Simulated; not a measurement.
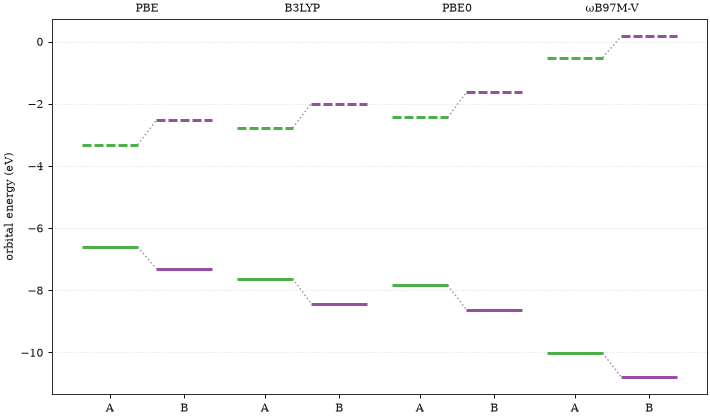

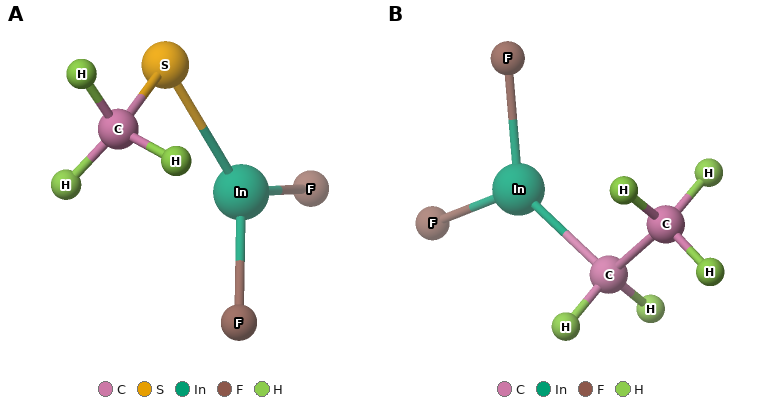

One change: A, CH₃F₂InS (SMILES C[S][In]([F])[F]), becomes B, C₂H₅F₂In (SMILES C[CH2][In]([F])[F]). CH₃S (bound through S) on In is replaced by C₂H₅. HOMO (solid) and LUMO (dashed) computed in def2-TZVPP at PBE0-D4/def2-TZVP geometries, both minima by their frequencies, gas phase. Empty levels above zero depend strongly on the basis.

**What does the change do to HOMO and LUMO?**

PBE: the HOMO falls by 0.70 eV, the LUMO rises by 0.78 eV, and the separation goes from 3.29 to 4.78 eV. B3LYP: the HOMO falls by 0.81 eV, the LUMO rises by 0.78 eV, and the separation goes from 4.85 to 6.44 eV. PBE0: the HOMO falls by 0.78 eV, the LUMO rises by 0.80 eV, and the separation goes from 5.41 to 6.98 eV. ωB97M-V: the HOMO falls by 0.77 eV, the LUMO rises by 0.69 eV, and the separation goes from 9.51 to 10.97 eV.

**Do the functionals agree on the effect?**

They agree on the direction for both levels; the HOMO shift lies between −0.81 and −0.70 eV and the LUMO shift between 0.69 and 0.80 eV, while the separations themselves differ by up to 6.2 eV between functionals.

Known limits of this run: core potentials past krypton; spin-orbit coupling is left out, and with In it can shift these values; one conformer of each flexible molecule.
